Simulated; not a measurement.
System: the polonium ion Po¹³⁺, configuration [Xe] 4f14 5d3 (high spin). Method: scalar-relativistic Kohn-Sham, PBE, spin-polarised, spherical densities, finite nucleus; computed with the in-house radial solver.

```
Z 84
configuration [Xe] 4f14 5d3 6s0 6p0
relativity scalar-relativistic
functional pbe,pbe
spin polarised
nucleus finite rms 5.5628 fm
c 137.035999084
```

Wanted: the electron density ρ(r) on a logarithmic scale.

The density falls from 1.5×10⁶ electrons/bohr³ at the inner end (r = 0.00060 bohr) to 0.001 at r = 2.13 bohr, a common measure of the size of an atom or ion. The steps in the slope mark the shells; the radial density has its minima at 0.020, 0.085 and 0.24 bohr.

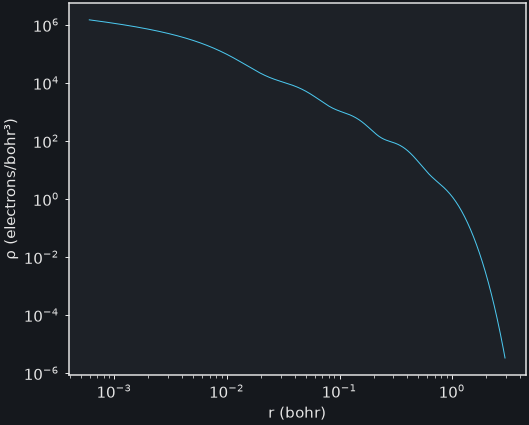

Time and hardware: the run behind this needed 0.29 s on one thread (processor not recorded).
